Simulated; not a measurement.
**CH4O2Si: molecular dynamics (part 1 of 3)**

System: CH4O2Si.
Method: RKS B3LYP/def2-SVP.

It belongs to a series of runs on one base structure; here: dynamics from the highest image of the converged band. Figures and captions count atoms from 1; the log counts them from 0 in places.

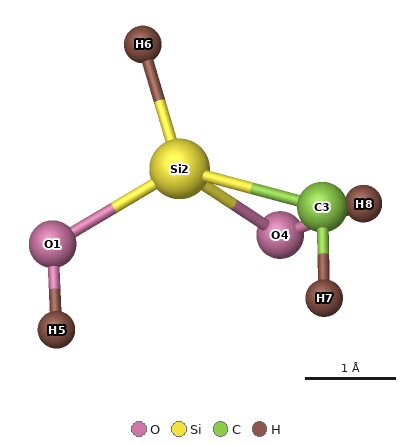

**Figure 1.** The structure as given in the input (ball-and-stick view, seen at a tilt; atoms are numbered from 1 in the order of the input). Bond lengths as drawn: C–H 1.11 Å, C–Si 1.83 Å, H–O 0.97 to 1.14 Å, H–Si 1.47 Å and O–Si 1.65 to 1.71 Å.

### Summary

- outcome: finished
- mean temperature over the second half: 1876 K
- trajectory: 200 steps, 100 fs
- ensemble: nve
- temperature in the input: 100.0 K
- time step: 0.5 fs
- potential energy (last step): −13067.3021 eV
- mean-field energy (last step): −13067.3021 eV
- largest force (length of the vector) (last step): 5.142 eV/Å
- hardware: 1 thread of Arm Neoverse V1, 24 GiB of memory available, shared host
- wall time: 8.1 min
- peak memory: 0.14 GiB

### Notes

So short a trajectory is not equilibrated.

### Input
```yaml
crystal:
  periodic: [false, false, false]
  atoms:
    - { symbol: O, position_ang: [-1.258308, 1.170383, -0.650671] }
    - { symbol: Si, position_ang: [0.007531, 0.616604, 0.25244] }
    - { symbol: C, position_ang: [0.246429, -1.114304, 0.809305] }
    - { symbol: O, position_ang: [1.186218, -0.225543, -0.661145] }
    - { symbol: H, position_ang: [-1.675998, 0.567834, -1.278295] }
    - { symbol: H, position_ang: [0.446558, 1.778662, 1.042175] }
    - { symbol: H, position_ang: [-0.416852, -1.843818, 0.305933] }
    - { symbol: H, position_ang: [1.464421, -0.949819, 0.180267] }
basis:
  gaussian: { orbitals: def2-SVP }
hamiltonian:
  xc: b3lyp
md:
  timestep: 0.5
  n_steps: 200
  ensemble: nve
  temperature: 100.0
  initial_velocities: maxwell_boltzmann
  seed: 3892
```

Launch command:
```bash
dft run input.yaml --threads 1 --pin off --max-ram 2048MiB --backend cpu --events-out ev --progress --plain --runs-dir out
```

### Output
```
Engine: dft, aarch64-unknown-linux-gnu
Functional definition: B3LYP
  parameter a0 = 0.2
  parameter ax = 0.72
  parameter ac = 0.81
  exchange = (1 - a0 - ax)*slater_x + ax*b88_x + a0*exact_x
  correlation = (1 - ac)*vwn_rpa_c + ac*lyp_c
835 factors; integrals over basis functions are off by at most 3.2e-4 eV
mean field evaluation 1: about -13058.0206 eV, gradient 6.3e1 eV
mean field evaluation 2: about -13044.8876 eV, gradient 1.0e2 eV
mean field evaluation 4: about -13065.2108 eV, gradient 7.2e0 eV
mean field evaluation 8: about -13065.3173 eV, gradient 4.5e-1 eV
mean field evaluation 16: about -13065.3179 eV, gradient 8.7e-5 eV
mean field -13065.31786781 eV, -480.1415756515 hartree, gradient 8.7e-5 eV, S^2 0.000000; 0 other end points of the search recorded, 0 dependent functions left out
the calculation of the forces begins
reference -13065.31807386 eV, -480.1415832237 hartree; 20, 20 occupied and 60, 60 virtual orbitals, 835 factors
md step     0: t =     0.00 fs  T =   100.0 K  F+E_penalty+E_count = -13065.31786781 eV  E_kin = 0.077556 eV  conserved = -13065.24031181 eV  (26 SCF iters)
these checks for a lower state are left out or cut short: starts, cluster_reference, orbital_swaps, neighbouring_geometries, increment
835 factors; integrals over basis functions are off by at most 3.2e-4 eV
mean field -13065.31597085 eV, -480.1415059395 hartree, gradient 3.7e-5 eV, S^2 0.000000; 0 other end points of the search recorded, 0 dependent functions left out
the calculation of the forces begins
reference -13065.31617657 eV, -480.1415134995 hartree; 20, 20 occupied and 60, 60 virtual orbitals, 835 factors
md step     1: t =     0.50 fs  T =    97.6 K  F+E_penalty+E_count = -13065.31597085 eV  E_kin = 0.075698 eV  conserved = -13065.24027296 eV  (29 SCF iters)
[... from here on the SCF iterations and repeated set-up lines of each step are left out, up to the last step ...]
md step     2: t =     1.00 fs  T =    91.5 K  F+E_penalty+E_count = -13065.31110693 eV  E_kin = 0.070949 eV  conserved = -13065.24015784 eV  (29 SCF iters)
md step     3: t =     1.50 fs  T =    83.9 K  F+E_penalty+E_count = -13065.30508151 eV  E_kin = 0.065060 eV  conserved = -13065.24002121 eV  (26 SCF iters)
md step     4: t =     2.00 fs  T =    77.5 K  F+E_penalty+E_count = -13065.30001061 eV  E_kin = 0.060076 eV  conserved = -13065.23993489 eV  (26 SCF iters)
md step     5: t =     2.50 fs  T =    73.9 K  F+E_penalty+E_count = -13065.29722920 eV  E_kin = 0.057288 eV  conserved = -13065.23994151 eV  (27 SCF iters)
md step     6: t =     3.00 fs  T =    73.0 K  F+E_penalty+E_count = -13065.29664809 eV  E_kin = 0.056623 eV  conserved = -13065.24002541 eV  (26 SCF iters)
md step     7: t =     3.50 fs  T =    73.3 K  F+E_penalty+E_count = -13065.29698423 eV  E_kin = 0.056857 eV  conserved = -13065.24012698 eV  (27 SCF iters)
md step     8: t =     4.00 fs  T =    72.8 K  F+E_penalty+E_count = -13065.29665935 eV  E_kin = 0.056474 eV  conserved = -13065.24018559 eV  (27 SCF iters)
md step     9: t =     4.50 fs  T =    70.3 K  F+E_penalty+E_count = -13065.29473306 eV  E_kin = 0.054559 eV  conserved = -13065.24017430 eV  (29 SCF iters)
md step    10: t =     5.00 fs  T =    66.1 K  F+E_penalty+E_count = -13065.29133979 eV  E_kin = 0.051234 eV  conserved = -13065.24010540 eV  (26 SCF iters)
md step    11: t =     5.50 fs  T =    61.3 K  F+E_penalty+E_count = -13065.28752355 eV  E_kin = 0.047510 eV  conserved = -13065.24001367 eV  (26 SCF iters)
md step    12: t =     6.00 fs  T =    57.7 K  F+E_penalty+E_count = -13065.28470552 eV  E_kin = 0.044770 eV  conserved = -13065.23993596 eV  (26 SCF iters)
md step    13: t =     6.50 fs  T =    57.0 K  F+E_penalty+E_count = -13065.28410272 eV  E_kin = 0.044206 eV  conserved = -13065.23989699 eV  (26 SCF iters)
md step    14: t =     7.00 fs  T =    59.9 K  F+E_penalty+E_count = -13065.28633140 eV  E_kin = 0.046429 eV  conserved = -13065.23990265 eV  (27 SCF iters)
md step    15: t =     7.50 fs  T =    66.2 K  F+E_penalty+E_count = -13065.29131354 eV  E_kin = 0.051376 eV  conserved = -13065.23993781 eV  (29 SCF iters)
md step    16: t =     8.00 fs  T =    75.5 K  F+E_penalty+E_count = -13065.29852086 eV  E_kin = 0.058552 eV  conserved = -13065.23996927 eV  (30 SCF iters)
md step    17: t =     8.50 fs  T =    87.1 K  F+E_penalty+E_count = -13065.30750629 eV  E_kin = 0.067551 eV  conserved = -13065.23995490 eV  (30 SCF iters)
md step    18: t =     9.00 fs  T =   101.5 K  F+E_penalty+E_count = -13065.31856127 eV  E_kin = 0.078699 eV  conserved = -13065.23986250 eV  (28 SCF iters)
md step    19: t =     9.50 fs  T =   120.6 K  F+E_penalty+E_count = -13065.33320242 eV  E_kin = 0.093511 eV  conserved = -13065.23969174 eV  (28 SCF iters)
md step    20: t =    10.00 fs  T =   147.9 K  F+E_penalty+E_count = -13065.35416031 eV  E_kin = 0.114677 eV  conserved = -13065.23948363 eV  (29 SCF iters)
md step    21: t =    10.50 fs  T =   187.5 K  F+E_penalty+E_count = -13065.38475300 eV  E_kin = 0.145451 eV  conserved = -13065.23930197 eV  (29 SCF iters)
md step    22: t =    11.00 fs  T =   243.4 K  F+E_penalty+E_count = -13065.42794167 eV  E_kin = 0.188749 eV  conserved = -13065.23919305 eV  (29 SCF iters)
md step    23: t =    11.50 fs  T =   317.8 K  F+E_penalty+E_count = -13065.48565981 eV  E_kin = 0.246499 eV  conserved = -13065.23916032 eV  (29 SCF iters)
md step    24: t =    12.00 fs  T =   412.1 K  F+E_penalty+E_count = -13065.55880298 eV  E_kin = 0.319629 eV  conserved = -13065.23917406 eV  (28 SCF iters)
md step    25: t =    12.50 fs  T =   526.7 K  F+E_penalty+E_count = -13065.64771776 eV  E_kin = 0.408510 eV  conserved = -13065.23920795 eV  (29 SCF iters)
md step    26: t =    13.00 fs  T =   662.0 K  F+E_penalty+E_count = -13065.75265294 eV  E_kin = 0.513395 eV  conserved = -13065.23925823 eV  (29 SCF iters)
md step    27: t =    13.50 fs  T =   818.1 K  F+E_penalty+E_count = -13065.87384212 eV  E_kin = 0.634513 eV  conserved = -13065.23932872 eV  (28 SCF iters)
md step    28: t =    14.00 fs  T =   995.4 K  F+E_penalty+E_count = -13066.01136968 eV  E_kin = 0.771961 eV  conserved = -13065.23940878 eV  (29 SCF iters)
md step    29: t =    14.50 fs  T =  1193.5 K  F+E_penalty+E_count = -13066.16509791 eV  E_kin = 0.925601 eV  conserved = -13065.23949688 eV  (27 SCF iters)
md step    30: t =    15.00 fs  T =  1411.5 K  F+E_penalty+E_count = -13066.33440837 eV  E_kin = 1.094740 eV  conserved = -13065.23966882 eV  (26 SCF iters)
md step    31: t =    15.50 fs  T =  1646.4 K  F+E_penalty+E_count = -13066.51699067 eV  E_kin = 1.276879 eV  conserved = -13065.24011122 eV  (26 SCF iters)
md step    32: t =    16.00 fs  T =  1889.6 K  F+E_penalty+E_count = -13066.70649657 eV  E_kin = 1.465504 eV  conserved = -13065.24099217 eV  (26 SCF iters)
md step    33: t =    16.50 fs  T =  2125.6 K  F+E_penalty+E_count = -13066.89079188 eV  E_kin = 1.648545 eV  conserved = -13065.24224713 eV  (26 SCF iters)
md step    34: t =    17.00 fs  T =  2333.6 K  F+E_penalty+E_count = -13067.05339318 eV  E_kin = 1.809863 eV  conserved = -13065.24353024 eV  (26 SCF iters)
md step    35: t =    17.50 fs  T =  2493.6 K  F+E_penalty+E_count = -13067.17840068 eV  E_kin = 1.933974 eV  conserved = -13065.24442650 eV  (26 SCF iters)
md step    36: t =    18.00 fs  T =  2593.3 K  F+E_penalty+E_count = -13067.25598881 eV  E_kin = 2.011265 eV  conserved = -13065.24472364 eV  (26 SCF iters)
md step    37: t =    18.50 fs  T =  2631.0 K  F+E_penalty+E_count = -13067.28495781 eV  E_kin = 2.040467 eV  conserved = -13065.24449036 eV  (26 SCF iters)
md step    38: t =    19.00 fs  T =  2614.1 K  F+E_penalty+E_count = -13067.27139226 eV  E_kin = 2.027428 eV  conserved = -13065.24396383 eV  (26 SCF iters)
md step    39: t =    19.50 fs  T =  2555.2 K  F+E_penalty+E_count = -13067.22508250 eV  E_kin = 1.981702 eV  conserved = -13065.24338019 eV  (26 SCF iters)
md step    40: t =    20.00 fs  T =  2466.9 K  F+E_penalty+E_count = -13067.15609394 eV  E_kin = 1.913229 eV  conserved = -13065.24286499 eV  (26 SCF iters)
md step    41: t =    20.50 fs  T =  2360.3 K  F+E_penalty+E_count = -13067.07299217 eV  E_kin = 1.830559 eV  conserved = -13065.24243295 eV  (27 SCF iters)
md step    42: t =    21.00 fs  T =  2244.4 K  F+E_penalty+E_count = -13066.98274302 eV  E_kin = 1.740699 eV  conserved = -13065.24204353 eV  (26 SCF iters)
md step    43: t =    21.50 fs  T =  2127.2 K  F+E_penalty+E_count = -13066.89143135 eV  E_kin = 1.649768 eV  conserved = -13065.24166368 eV  (27 SCF iters)
md step    44: t =    22.00 fs  T =  2016.0 K  F+E_penalty+E_count = -13066.80485645 eV  E_kin = 1.563560 eV  conserved = -13065.24129650 eV  (27 SCF iters)
md step    45: t =    22.50 fs  T =  1918.1 K  F+E_penalty+E_count = -13066.72855129 eV  E_kin = 1.487574 eV  conserved = -13065.24097738 eV  (30 SCF iters)
md step    46: t =    23.00 fs  T =  1839.4 K  F+E_penalty+E_count = -13066.66728128 eV  E_kin = 1.426530 eV  conserved = -13065.24075170 eV  (29 SCF iters)
md step    47: t =    23.50 fs  T =  1784.1 K  F+E_penalty+E_count = -13066.62434072 eV  E_kin = 1.383681 eV  conserved = -13065.24065986 eV  (29 SCF iters)
md step    48: t =    24.00 fs  T =  1753.8 K  F+E_penalty+E_count = -13066.60092205 eV  E_kin = 1.360199 eV  conserved = -13065.24072354 eV  (29 SCF iters)
md step    49: t =    24.50 fs  T =  1746.9 K  F+E_penalty+E_count = -13066.59574024 eV  E_kin = 1.354792 eV  conserved = -13065.24094808 eV  (30 SCF iters)
md step    50: t =    25.00 fs  T =  1758.3 K  F+E_penalty+E_count = -13066.60495334 eV  E_kin = 1.363632 eV  conserved = -13065.24132114 eV  (30 SCF iters)
md step    51: t =    25.50 fs  T =  1780.1 K  F+E_penalty+E_count = -13066.62237130 eV  E_kin = 1.380555 eV  conserved = -13065.24181631 eV  (31 SCF iters)
md step    52: t =    26.00 fs  T =  1801.9 K  F+E_penalty+E_count = -13066.63990125 eV  E_kin = 1.397506 eV  conserved = -13065.24239486 eV  (30 SCF iters)
md step    53: t =    26.50 fs  T =  1811.9 K  F+E_penalty+E_count = -13066.64821145 eV  E_kin = 1.405219 eV  conserved = -13065.24299234 eV  (29 SCF iters)
md step    54: t =    27.00 fs  T =  1797.8 K  F+E_penalty+E_count = -13066.63781429 eV  E_kin = 1.394335 eV  conserved = -13065.24347939 eV  (29 SCF iters)
md step    55: t =    27.50 fs  T =  1750.4 K  F+E_penalty+E_count = -13066.60115876 eV  E_kin = 1.357552 eV  conserved = -13065.24360678 eV  (26 SCF iters)
md step    56: t =    28.00 fs  T =  1667.7 K  F+E_penalty+E_count = -13066.53643991 eV  E_kin = 1.293410 eV  conserved = -13065.24302989 eV  (26 SCF iters)
md step    57: t =    28.50 fs  T =  1561.4 K  F+E_penalty+E_count = -13066.45252528 eV  E_kin = 1.210956 eV  conserved = -13065.24156932 eV  (26 SCF iters)
md step    58: t =    29.00 fs  T =  1458.8 K  F+E_penalty+E_count = -13066.37106401 eV  E_kin = 1.131404 eV  conserved = -13065.23965954 eV  (26 SCF iters)
md step    59: t =    29.50 fs  T =  1394.2 K  F+E_penalty+E_count = -13066.31969092 eV  E_kin = 1.081273 eV  conserved = -13065.23841832 eV  (26 SCF iters)
md step    60: t =    30.00 fs  T =  1389.0 K  F+E_penalty+E_count = -13066.31603704 eV  E_kin = 1.077243 eV  conserved = -13065.23879441 eV  (27 SCF iters)
md step    61: t =    30.50 fs  T =  1436.4 K  F+E_penalty+E_count = -13066.35453337 eV  E_kin = 1.113990 eV  conserved = -13065.24054384 eV  (27 SCF iters)
md step    62: t =    31.00 fs  T =  1505.0 K  F+E_penalty+E_count = -13066.40969272 eV  E_kin = 1.167248 eV  conserved = -13065.24244463 eV  (26 SCF iters)
md step    63: t =    31.50 fs  T =  1559.7 K  F+E_penalty+E_count = -13066.45314326 eV  E_kin = 1.209674 eV  conserved = -13065.24346945 eV  (27 SCF iters)
md step    64: t =    32.00 fs  T =  1579.8 K  F+E_penalty+E_count = -13066.46865443 eV  E_kin = 1.225225 eV  conserved = -13065.24342920 eV  (26 SCF iters)
md step    65: t =    32.50 fs  T =  1564.0 K  F+E_penalty+E_count = -13066.45566163 eV  E_kin = 1.212952 eV  conserved = -13065.24270936 eV  (26 SCF iters)
md step    66: t =    33.00 fs  T =  1524.6 K  F+E_penalty+E_count = -13066.42418502 eV  E_kin = 1.182405 eV  conserved = -13065.24177953 eV  (26 SCF iters)
md step    67: t =    33.50 fs  T =  1479.0 K  F+E_penalty+E_count = -13066.38800315 eV  E_kin = 1.147066 eV  conserved = -13065.24093702 eV  (26 SCF iters)
md step    68: t =    34.00 fs  T =  1443.8 K  F+E_penalty+E_count = -13066.36004756 eV  E_kin = 1.119757 eV  conserved = -13065.24029027 eV  (25 SCF iters)
md step    69: t =    34.50 fs  T =  1432.1 K  F+E_penalty+E_count = -13066.35055071 eV  E_kin = 1.110717 eV  conserved = -13065.23983359 eV  (25 SCF iters)
md step    70: t =    35.00 fs  T =  1453.7 K  F+E_penalty+E_count = -13066.36693506 eV  E_kin = 1.127403 eV  conserved = -13065.23953244 eV  (25 SCF iters)
md step    71: t =    35.50 fs  T =  1514.8 K  F+E_penalty+E_count = -13066.41419044 eV  E_kin = 1.174807 eV  conserved = -13065.23938323 eV  (26 SCF iters)
md step    72: t =    36.00 fs  T =  1618.7 K  F+E_penalty+E_count = -13066.49483579 eV  E_kin = 1.255403 eV  conserved = -13065.23943246 eV  (26 SCF iters)
md step    73: t =    36.50 fs  T =  1764.4 K  F+E_penalty+E_count = -13066.60818033 eV  E_kin = 1.368430 eV  conserved = -13065.23975026 eV  (26 SCF iters)
md step    74: t =    37.00 fs  T =  1945.6 K  F+E_penalty+E_count = -13066.74929015 eV  E_kin = 1.508916 eV  conserved = -13065.24037408 eV  (26 SCF iters)
md step    75: t =    37.50 fs  T =  2149.7 K  F+E_penalty+E_count = -13066.90848768 eV  E_kin = 1.667226 eV  conserved = -13065.24126201 eV  (26 SCF iters)
md step    76: t =    38.00 fs  T =  2359.3 K  F+E_penalty+E_count = -13067.07206759 eV  E_kin = 1.829788 eV  conserved = -13065.24227978 eV  (26 SCF iters)
md step    77: t =    38.50 fs  T =  2554.5 K  F+E_penalty+E_count = -13067.22438831 eV  E_kin = 1.981164 eV  conserved = -13065.24322390 eV  (26 SCF iters)
md step    78: t =    39.00 fs  T =  2716.9 K  F+E_penalty+E_count = -13067.35096747 eV  E_kin = 2.107097 eV  conserved = -13065.24387094 eV  (26 SCF iters)
md step    79: t =    39.50 fs  T =  2833.7 K  F+E_penalty+E_count = -13067.44176895 eV  E_kin = 2.197697 eV  conserved = -13065.24407230 eV  (26 SCF iters)
md step    80: t =    40.00 fs  T =  2900.4 K  F+E_penalty+E_count = -13067.49328733 eV  E_kin = 2.249402 eV  conserved = -13065.24388490 eV  (26 SCF iters)
md step    81: t =    40.50 fs  T =  2919.3 K  F+E_penalty+E_count = -13067.50771629 eV  E_kin = 2.264103 eV  conserved = -13065.24361369 eV  (26 SCF iters)
md step    82: t =    41.00 fs  T =  2895.0 K  F+E_penalty+E_count = -13067.48882555 eV  E_kin = 2.245216 eV  conserved = -13065.24361000 eV  (26 SCF iters)
md step    83: t =    41.50 fs  T =  2828.1 K  F+E_penalty+E_count = -13067.43730737 eV  E_kin = 2.193369 eV  conserved = -13065.24393834 eV  (26 SCF iters)
md step    84: t =    42.00 fs  T =  2715.0 K  F+E_penalty+E_count = -13067.34989535 eV  E_kin = 2.105610 eV  conserved = -13065.24428538 eV  (26 SCF iters)
md step    85: t =    42.50 fs  T =  2551.9 K  F+E_penalty+E_count = -13067.22339025 eV  E_kin = 1.979145 eV  conserved = -13065.24424527 eV  (26 SCF iters)
md step    86: t =    43.00 fs  T =  2341.9 K  F+E_penalty+E_count = -13067.05994836 eV  E_kin = 1.816299 eV  conserved = -13065.24364983 eV  (26 SCF iters)
md step    87: t =    43.50 fs  T =  2097.4 K  F+E_penalty+E_count = -13066.86932493 eV  E_kin = 1.626695 eV  conserved = -13065.24262966 eV  (26 SCF iters)
md step    88: t =    44.00 fs  T =  1838.2 K  F+E_penalty+E_count = -13066.66709730 eV  E_kin = 1.425631 eV  conserved = -13065.24146663 eV  (26 SCF iters)
md step    89: t =    44.50 fs  T =  1586.3 K  F+E_penalty+E_count = -13066.47070800 eV  E_kin = 1.230272 eV  conserved = -13065.24043642 eV  (26 SCF iters)
md step    90: t =    45.00 fs  T =  1361.3 K  F+E_penalty+E_count = -13066.29549716 eV  E_kin = 1.055777 eV  conserved = -13065.23972062 eV  (26 SCF iters)
md step    91: t =    45.50 fs  T =  1176.8 K  F+E_penalty+E_count = -13066.15204778 eV  E_kin = 0.912675 eV  conserved = -13065.23937309 eV  (26 SCF iters)
md step    92: t =    46.00 fs  T =  1039.4 K  F+E_penalty+E_count = -13066.04540760 eV  E_kin = 0.806084 eV  conserved = -13065.23932410 eV  (26 SCF iters)
md step    93: t =    46.50 fs  T =   949.9 K  F+E_penalty+E_count = -13065.97615333 eV  E_kin = 0.736730 eV  conserved = -13065.23942348 eV  (27 SCF iters)
md step    94: t =    47.00 fs  T =   906.6 K  F+E_penalty+E_count = -13065.94266541 eV  E_kin = 0.703158 eV  conserved = -13065.23950773 eV  (27 SCF iters)
md step    95: t =    47.50 fs  T =   907.9 K  F+E_penalty+E_count = -13065.94360377 eV  E_kin = 0.704139 eV  conserved = -13065.23946432 eV  (27 SCF iters)
md step    96: t =    48.00 fs  T =   954.5 K  F+E_penalty+E_count = -13065.97958545 eV  E_kin = 0.740306 eV  conserved = -13065.23927955 eV  (27 SCF iters)
md step    97: t =    48.50 fs  T =  1049.9 K  F+E_penalty+E_count = -13066.05330520 eV  E_kin = 0.814233 eV  conserved = -13065.23907254 eV  (27 SCF iters)
md step    98: t =    49.00 fs  T =  1197.3 K  F+E_penalty+E_count = -13066.16766097 eV  E_kin = 0.928573 eV  conserved = -13065.23908797 eV  (26 SCF iters)
md step    99: t =    49.50 fs  T =  1395.8 K  F+E_penalty+E_count = -13066.32210329 eV  E_kin = 1.082490 eV  conserved = -13065.23961305 eV  (26 SCF iters)
md step   100: t =    50.00 fs  T =  1634.6 K  F+E_penalty+E_count = -13066.50855313 eV  E_kin = 1.267741 eV  conserved = -13065.24081236 eV  (26 SCF iters)
md step   101: t =    50.50 fs  T =  1891.2 K  F+E_penalty+E_count = -13066.70931544 eV  E_kin = 1.466761 eV  conserved = -13065.24255436 eV  (26 SCF iters)
md step   102: t =    51.00 fs  T =  2134.0 K  F+E_penalty+E_count = -13066.89936559 eV  E_kin = 1.655013 eV  conserved = -13065.24435275 eV  (26 SCF iters)
md step   103: t =    51.50 fs  T =  2331.4 K  F+E_penalty+E_count = -13067.05363739 eV  E_kin = 1.808124 eV  conserved = -13065.24551292 eV  (26 SCF iters)
```
